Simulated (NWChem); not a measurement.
# Energy and gradient calculation of AlH3S

AlH3S, SMILES [AlH2][SH], computed with B3LYP/6-31G*, RKS (NWChem 7.3.0).

The geometry comes from this level: PBE0-D4/def2-TZVP.

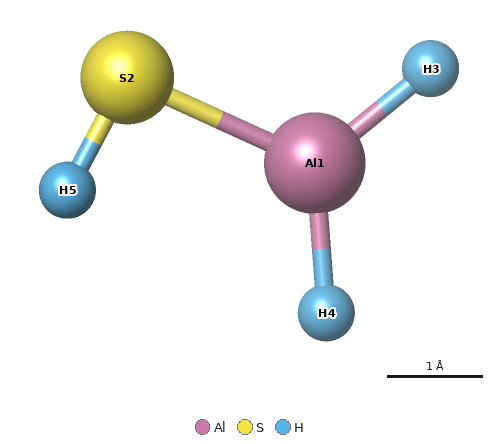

**Figure 1.** The input geometry (ball-and-stick view, seen on its broad side; atoms are numbered from 1 in the order of the input). Sticks mark near contacts.

The input
```python
from ase.io import read
from ase.calculators.nwchem import NWChem

system = read('work.xyz')

calc = NWChem(
    label='work',
    theory='dft',
    memory='2200 mb',
    basis='6-31G*',
    dft={'xc': 'b3lyp', 'mult': '1', 'grid': 'xfine', 'convergence': 'energy 1e-08', 'iterations': '100', 'mulliken': None},
)
system.calc = calc

forces = system.get_forces()
print("Total energy (eV):", round(system.get_potential_energy(), 6))
print("forces (eV/A):")
for s, f in zip(system.symbols, forces):
    print(f"{s:2s} {f[0]:10.5f} {f[1]:10.5f} {f[2]:10.5f}")
print("dipole (e A):", system.get_dipole_moment().round(4))
```

File work.xyz
```
5
AlH3S gradient
Al    -0.616100    -0.064200    -0.181700
S      1.129100    -0.343100     1.096600
H     -1.981700    -0.650100     0.351100
H     -0.441100     0.696000    -1.556400
H      1.959700     0.287800     0.249000
```

File work.nwi
```
title "work"

permanent_dir work

scratch_dir work

start work

geometry units angstrom nocenter noautosym noautoz
  Al -6.1609999999999998e-01 -6.4199999999999993e-02 -1.8170000000000000e-01
  S  1.1291000000000000e+00 -3.4310000000000002e-01 1.0966000000000000e+00
  H  -1.9817000000000000e+00 -6.5010000000000001e-01 3.5110000000000002e-01
  H  -4.4109999999999999e-01 6.9599999999999995e-01 -1.5564000000000000e+00
  H  1.9597000000000000e+00 2.8780000000000000e-01 2.4900000000000000e-01
end

memory 2200 mb

basis noprint
   * library 6-31G*
end

dft
  xc b3lyp
  mult 1
  grid xfine
  convergence energy 1e-08
  iterations 100
  mulliken
end

task dft gradient
```

Machine: 1 thread of Intel Xeon @ 2.50GHz (Skylake/Cascade Lake), 64 GiB of memory available, shared host.

Command:
```bash
export ASE_NWCHEM_COMMAND="nwchem PREFIX.nwi > PREFIX.nwo"
python run.py
```

Output
```
Total energy (eV): -17482.060316
forces (eV/A):
Al   -0.23824   -0.00838   -0.08639
S     0.04829   -0.09102    0.19432
H    -0.03008   -0.01358    0.01322
H     0.02592    0.02437   -0.03528
H     0.19412    0.08860   -0.08587
dipole (e A): [-0.0201  0.1191 -0.2357]
```

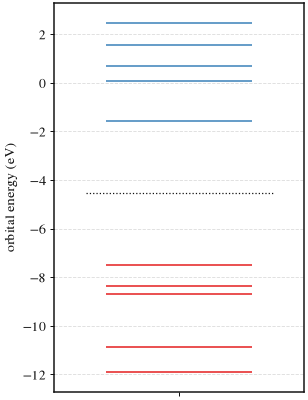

**Figure 2.** Orbital energies near the frontier; the dotted line parts filled from empty levels, and levels within 0.02 eV of each other stand side by side. Highest filled −7.51 eV, lowest empty −1.59 eV, 5.92 eV apart.

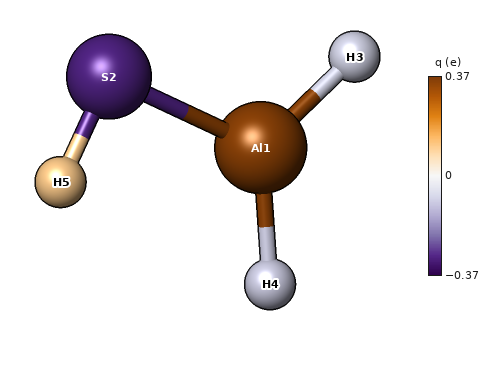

**Figure 3.** Mulliken charges, as the colour of each atom (ball-and-stick view, seen at a tilt; atoms are numbered from 1 in the order of the input). By element: Al +0.35, S −0.30 and H −0.09 to +0.11 e.

Summary

| quantity | value |
| --- | --- |
| outcome | converged |
| total energy | −642.453872 hartree |
| basis functions | 44 |
| largest force | 0.254 eV/Å |
| HOMO | −7.51 eV |
| LUMO | −1.59 eV |
| dipole moment | 1.27 D |
| wall time | 26 s |
| peak memory | 0.12 GiB |
